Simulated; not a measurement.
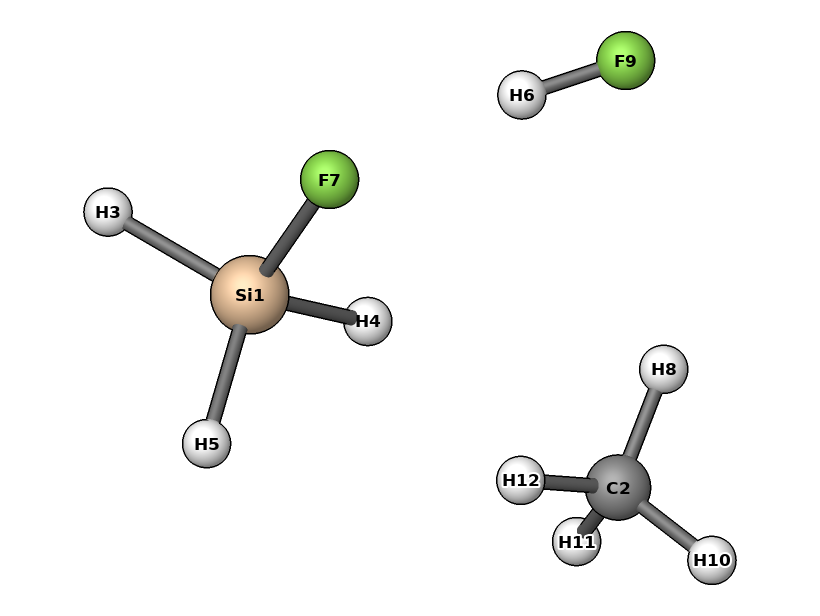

The questions are on Mulliken charges. The geometry was computed by an optimisation with PBE0-D4/def2-TZVP. Level of theory: RKS PBE0-D4/def2-TZVP.

Give the Mulliken charges atom by atom.

```
atom  value (e)
 Si1       0.39
  C2      −0.56
  H3      −0.01
  H4       0.00
  H5      −0.01
  H6       0.42
  F7      −0.35
  H8       0.16
  F9      −0.42
 H10       0.14
 H11       0.12
 H12       0.13
```

Mulliken values depend strongly on the basis set and can even reverse the polarity of a bond.

The PBE0-D4/def2-TZVP run behind this (12 atoms in its input) took 1.8 min (wall time) on 4 threads (processor not recorded). The program was a development build.
